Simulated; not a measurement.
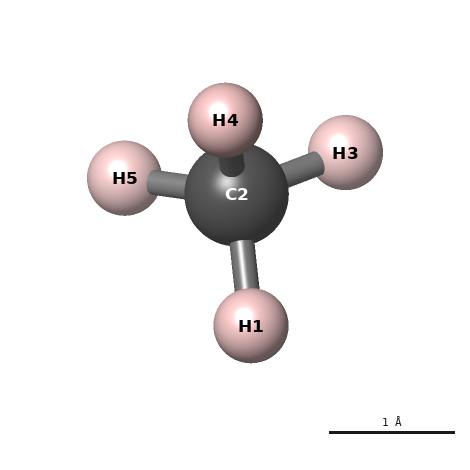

Orthographic view with a scale bar. Computed geometry: PBE0-D4/def2-TZVP optimisation.

Reconstruct the coordinates (Å) as seen: x to the right, y up, z towards the viewer, origin at the mean of the atomic positions.

```xyz
5
CH4
H    0.12  -1.05   0.26
C    0.00   0.00   0.00
H    0.87   0.33  -0.56
H   -0.09   0.59   0.91
H   -0.90   0.13  -0.61
```

Run time: the PBE0-D4/def2-TZVP relaxation behind this (5 atoms in its input) took 1.3 s on 8 threads of Intel Xeon at 2.5 GHz. The host was shared, so the time is rough. The program was a development build.
